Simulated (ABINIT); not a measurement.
# GaH₃: zone-centre modes as displacements

GaH₃, cubic, space group Pm3̄m (No. 221); a = 3.501 Å. Drawn are two of the zone-centre modes. The arrows give direction and relative size of each atom's displacement. Modes computed with PBE in ABINIT (a plane-wave cutoff of 980 eV and 8 × 8 × 8 k-points), at the computed lattice constants.

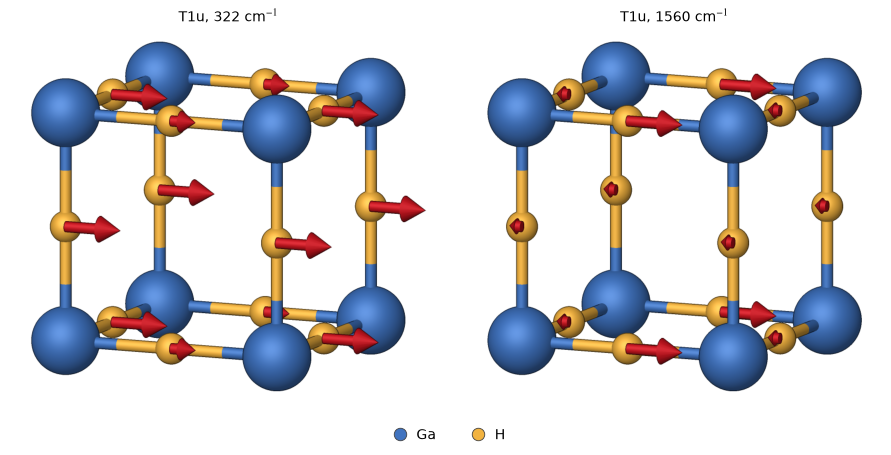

The T1u mode at 322 cm⁻¹ is threefold, so the motion can also point elsewhere; in it H has 96 % of the kinetic energy. The T1u mode at 1560 cm⁻¹ is threefold, so the motion can also point elsewhere; in it the Ga atom stays at rest and the H atoms move.

Away from the zone centre this structure has imaginary frequencies with PBE, so it isn't stable at this level.

The structure was drawn up for calculations; no measured crystal of this kind stands behind it.

Measured cost of this study's runs, whether or not they are used above (ABINIT, PBE, GaH3, 4 atoms, k-mesh 8×8×8, cutoff 36 Ha), on shared hosts:

| run | hardware | wall time |
| --- | --- | --- |
| single point | 4 MPI ranks of Arm Neoverse V1 | 15 s |
| zone-centre linear response | 4 MPI ranks of Arm Neoverse V1 | 80 s |
| zone-centre analysis | 1 thread of Arm Neoverse V1 | 0.51 s |

Each time is that of one step. Some steps read the files of earlier runs, which need not all be listed here.
